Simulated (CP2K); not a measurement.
# MNDO run of CH4ClNOSi (SMILES OC1N[SiH]1Cl)

Aim: the energy difference between two shapes of CH4ClNOSi at MNDO, from 2 runs. 

The calculation is run with CP2K 2026.2.

### Step 1. The structure to begin with

CH4ClNOSi has 9 atoms, charge 0, and is taken as a singlet. SMILES: `OC1N[SiH]1Cl`. Geometry: a rough force-field guess. This is one conformer, not always the lowest.

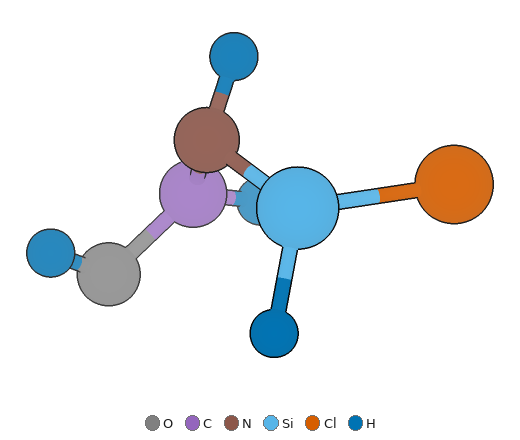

Viewed from a chosen angle; oxygen grey, carbon purple, nitrogen brown, silicon blue, chlorine orange, hydrogen blue.

### Step 2. Energy and gradient at MNDO

Contents of gas.inp:

```
&FORCE_EVAL
    METHOD Quickstep
    &DFT
        CHARGE 0
        MULTIPLICITY 1
        ! Quickstep
        &QS
            METHOD MNDO
            EPS_DEFAULT 1.0E-10
            &SE
                &COULOMB
                    CUTOFF [angstrom] 50
                    RC_RANGE [angstrom] 0
                &END
                &EXCHANGE
                    CUTOFF [angstrom] 50
                    RC_RANGE [angstrom] 0
                &END
            &END
        &END
        &POISSON
            PERIODIC NONE
            POISSON_SOLVER ANALYTIC
        &END
        &SCF
            SCF_GUESS ATOMIC
            EPS_SCF 1.0E-07
            MAX_SCF 30
            &OT ON
                MINIMIZER CG
                PRECONDITIONER FULL_SINGLE_INVERSE
            &END
            &OUTER_SCF
                EPS_SCF 1.0E-07
                MAX_SCF 5
            &END
        &END
        &PRINT
            &MOMENTS
                PERIODIC F
                REFERENCE COM
                MAX_MOMENT 1
            &END
            &MO_CUBES
                NLUMO 1
                NHOMO -1
                WRITE_CUBE F
            &END
            &HIRSHFELD OFF
            &END
        &END
    &END
    ! atoms, cell and kinds
    &SUBSYS
        &CELL
            ABC [angstrom] 13 13 14.7
            PERIODIC NONE
        &END
        &COORD
            O     -0.850100     0.884700     1.390800
            C     -0.045500     0.928700     0.219500
            N      0.897800    -0.077200     0.233100
            Si     0.200500    -1.260900    -0.509000
            Cl     0.066200    -1.003500    -2.555800
            H     -0.382800     0.646800     2.145900
            H     -0.407600     1.316100    -0.712800
            H      1.791100     0.216200    -0.291200
            H     -1.181000    -1.697200     0.062400
        &END
        &TOPOLOGY
            &CENTER_COORDINATES
            &END
        &END
    &END
    ! extra output
    &PRINT
        &FORCES ON
        &END
    &END
&END

&GLOBAL
    PROJECT gas
    RUN_TYPE ENERGY_FORCE
    PRINT_LEVEL MEDIUM
&END
```

Run with:

```console
$ OMP_NUM_THREADS=1 cp2k.psmp gas.inp > gas.out
```

What it wrote:

```text
CP2K| version string:                                       CP2K version 2026.2
[...]
 GLOBAL| Method name                                                        CP2K
[...]
 GLOBAL| Run type                                                   ENERGY_FORCE
[...]
                             - Atoms:                                          9
[...]
                             - Spherical basis functions:                     24
[...]
 Number of electrons:                                                         30
[...]
     1 OT CG       0.80E-01    0.0     0.31012306       -37.2343342949 -3.72E+01
[...]
     8 OT CG       0.18E+00    0.0     0.00000007       -42.3686362512 -4.19E-13
  *** SCF run converged in     8 steps ***
  Core-core repulsion energy [eV]:                           2097.41656423859831
  Core Hamiltonian energy [eV]:                             -1905.51855935859135
  Two-electron integral energy [eV]:                        -2689.61445878291215
  Electronic energy [eV]:                                   -3250.32578875004765
  Total energy [eV]:                                        -1152.90922451144934
  Atomic reference energy [eV]:                              1154.40564874561505
  Heat of formation [kcal/mol]:                                34.50836536288548
[...]
 SE_DIPOLE| Moment [Debye]         -2.12147180       0.05436808      -2.03949108
 SE_DIPOLE| Derivative [a.u.]       0.00000000       0.00000000       0.00000000
 *** WARNING in qs_scf_post_se.F:140 :: Printing of MO cube files not ***
 *** implemented for Semi-Empirical method.                           ***
 ENERGY| Total FORCE_EVAL ( QS ) energy [hartree]            -42.368636251245675
 FORCES| Atomic forces [hartree/bohr]
 FORCES|   Atom     x               y               z               |f|
 FORCES|      1  1.50845106E-02  3.11026294E-02 -8.92818833E-02   9.57401206E-02
 FORCES|      2 -5.09736417E-02 -3.10603660E-03  9.51624922E-02   1.07999350E-01
 FORCES|      3  8.93573805E-02  8.53581279E-02 -7.40214116E-03   1.23796378E-01
 FORCES|      4 -8.42605579E-02 -1.40001610E-01 -2.12156386E-02   1.64773771E-01
 FORCES|      5  4.24275975E-03  2.24439147E-04 -1.12995435E-02   1.20719123E-02
 FORCES|      6  1.86145500E-02 -8.69685642E-03  2.43326519E-02   3.18467381E-02
 FORCES|      7 -4.46063744E-03  2.89500381E-02 -4.76468909E-04   2.92955460E-02
 FORCES|      8 -3.06830075E-02 -6.39499298E-03  2.64576610E-02   4.10164687E-02
 FORCES|      9  4.30786436E-02  1.25642615E-02 -1.62771296E-02   4.77344231E-02
 FORCES| Sum    -7.77156117E-16  1.52655666E-16  3.95516953E-16
 FORCES| Total atomic force                                       8.85273428E-16
[...]
```

Wall time 0.7 s (1 thread of Arm Neoverse V2, shared host).

### Step 3. The distorted shape, same level

Contents of run.inp:

```
&GLOBAL
  PROJECT run
  RUN_TYPE ENERGY_FORCE
  PRINT_LEVEL MEDIUM
&END GLOBAL

&FORCE_EVAL
  METHOD QUICKSTEP
  &DFT
    ! Quickstep
    &QS
      METHOD MNDO
      EPS_DEFAULT 1.0E-10
      &SE
        &COULOMB
          CUTOFF [angstrom] 50
          RC_RANGE [angstrom] 0
        &END COULOMB
        &EXCHANGE
          CUTOFF [angstrom] 50
          RC_RANGE [angstrom] 0
        &END EXCHANGE
      &END SE
    &END QS
    ! cluster boundary conditions
    &POISSON
      PERIODIC NONE
      POISSON_SOLVER ANALYTIC
    &END POISSON
    &SCF
      SCF_GUESS ATOMIC
      EPS_SCF 1.0E-07
      MAX_SCF 30
      &OT
        MINIMIZER CG
        PRECONDITIONER FULL_SINGLE_INVERSE
      &END OT
      &OUTER_SCF
        EPS_SCF 1.0E-07
        MAX_SCF 5
      &END OUTER_SCF
    &END SCF
    ! extra output
    &PRINT
      &MOMENTS
        PERIODIC F
        REFERENCE COM
        MAX_MOMENT 1
      &END MOMENTS
      &MO_CUBES
        NLUMO 1
        NHOMO -1
        WRITE_CUBE F
      &END MO_CUBES
      &HIRSHFELD OFF
      &END HIRSHFELD
    &END PRINT
  &END DFT
  ! structure
  &SUBSYS
    ! box in angstrom
    &CELL
      ABC 13 13 14.7
      PERIODIC NONE
    &END CELL
    &COORD
      O     -0.899753     0.887697     1.395224
      C     -0.056133     0.934221     0.224881
      N      0.899745    -0.070601     0.245020
      Si     0.202338    -1.255141    -0.500547
      Cl     0.037151    -1.014573    -2.552228
      H     -0.363369     0.649745     2.112687
      H     -0.399781     1.292391    -0.732441
      H      1.798051     0.236832    -0.296398
      H     -1.157743    -1.718763     0.050026
    &END COORD
    &TOPOLOGY
      &CENTER_COORDINATES
      &END CENTER_COORDINATES
    &END TOPOLOGY
  &END SUBSYS
  &PRINT
    &FORCES ON
    &END FORCES
  &END PRINT
&END FORCE_EVAL
```

Run with:

```console
$ OMP_NUM_THREADS=1 cp2k.psmp -i run.inp > run.out 2>&1
```

What it wrote:

```text
CP2K| version string:                                       CP2K version 2026.2
[...]
 GLOBAL| Method name                                                        CP2K
[...]
 GLOBAL| Run type                                                   ENERGY_FORCE
[...]
                             - Atoms:                                          9
[...]
                             - Spherical basis functions:                     24
[...]
 Number of electrons:                                                         30
[...]
     1 OT CG       0.80E-01    0.0     0.30917167       -37.2703696451 -3.73E+01
[...]
     8 OT CG       0.13E+00    0.0     0.00000007       -42.3936097075 -3.62E-13
  *** SCF run converged in     8 steps ***
  Core-core repulsion energy [eV]:                           2089.28192551404027
  Core Hamiltonian energy [eV]:                             -1904.92262589332995
  Two-electron integral energy [eV]:                        -2675.89617287204419
  Electronic energy [eV]:                                   -3242.87071232935205
  Total energy [eV]:                                        -1153.58878681531201
  Atomic reference energy [eV]:                              1154.40564874561505
  Heat of formation [kcal/mol]:                                18.83728510828885
[...]
 SE_DIPOLE| Moment [Debye]         -0.77718065       0.93791471      -1.54112269
 SE_DIPOLE| Derivative [a.u.]       0.00000000       0.00000000       0.00000000
 *** WARNING in qs_scf_post_se.F:140 :: Printing of MO cube files not ***
 *** implemented for Semi-Empirical method.                           ***
 ENERGY| Total FORCE_EVAL ( QS ) energy [hartree]            -42.393609707481687
 FORCES| Atomic forces [hartree/bohr]
 FORCES|   Atom     x               y               z               |f|
 FORCES|      1  4.37094832E-02  2.16911947E-02 -9.80885168E-02   1.09555392E-01
 FORCES|      2 -7.05999203E-02 -1.87512519E-02  7.45885474E-02   1.04400238E-01
 FORCES|      3  1.41979621E-01  9.48712448E-02  1.14583311E-02   1.71143388E-01
 FORCES|      4 -1.13719037E-01 -1.12764761E-01 -3.36259169E-02   1.63641722E-01
 FORCES|      5  3.88967586E-05 -3.56777802E-03 -1.13833236E-02   1.19294011E-02
 FORCES|      6  8.66237813E-03 -1.30078430E-03  2.59339405E-02   2.73733101E-02
 FORCES|      7 -1.45966303E-02  2.43568117E-02  3.06261942E-03   2.85603839E-02
 FORCES|      8 -4.01087324E-02 -1.14579508E-02  4.59462217E-02   6.20568315E-02
 FORCES|      9  4.46339408E-02  6.92327500E-03 -1.78919028E-02   4.85823075E-02
 FORCES| Sum     3.60822483E-16 -1.70002901E-16 -7.63278329E-16
 FORCES| Total atomic force                                       8.61212900E-16
[...]
```

It took 0.93 s on 1 thread of Arm Neoverse V2, shared host.

### Step 4. Summary of results

Level: MNDO.

| quantity | value |
| --- | --- |
| first shape: total energy | -42.36864 Eh |
| first shape: dipole moment | 2.94 D |
| first shape: heat of formation at this unrelaxed shape | 34.5 kcal/mol |
| first shape: largest force on an atom | 8.473 eV/Å |
| distorted shape: total energy | -42.39361 Eh |
| distorted shape: dipole moment | 1.96 D |
| distorted shape: heat of formation at this unrelaxed shape | 18.8 kcal/mol |
| distorted shape: largest force on an atom | 8.801 eV/Å |
| energy change with the atoms displaced | -0.680 eV |

In words: With the atoms displaced the energy falls by 0.68 eV (65.6 kJ/mol). The first shape isn't relaxed at this level, so the change isn't measured from a minimum. The largest force (first shape) is 8.47 eV/Å: the shape isn't a stationary point for this species at this level.
